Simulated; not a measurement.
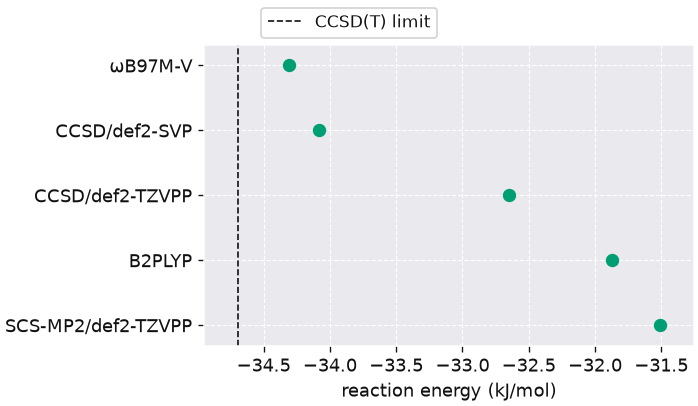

Electronic reaction energy of CH₂BClF₂ (FBC(F)Cl) + SiH₂O (O[SiH]) [singlet] → CH₃BClFO (OBC(F)Cl) + SiHF (F[SiH]) [singlet] (SMILES in brackets) at several levels (functionals in def2-TZVPP unless a basis is named), isolated molecules at PBE0-D4 triple-zeta geometries, minima by their frequencies, no zero-point or thermal terms. The line is frozen-core CCSD(T) at the basis limit (MP2 extrapolated from triple and quadruple zeta, plus CCSD(T) less MP2 in a smaller set). B2PLYP holds a correlation term that converges slowly with the basis, so part of the distance to the limit is basis error. No dispersion term is added to B2PLYP. The distance of CCSD/def2-SVP, CCSD/def2-TZVPP and SCS-MP2/def2-TZVPP to the limit includes basis error.

### Which level comes closest to the line (CCSD(T) limit), and which misses most?

Closest ωB97M-V (−34.3 kJ/mol), against −34.7 kJ/mol; farthest SCS-MP2/def2-TZVPP (−31.5 kJ/mol).

### What do zero-point energy and temperature add?

Zero-point change 1.3 kJ/mol; at 298.15 K and 1 bar the CCSD(T) limit plus thermal terms gives an enthalpy of reaction of −33.7 and a free energy of −32.9 kJ/mol (harmonic PBE0-D4 modes, ideal gas).

Caveats: one conformer of each flexible molecule.
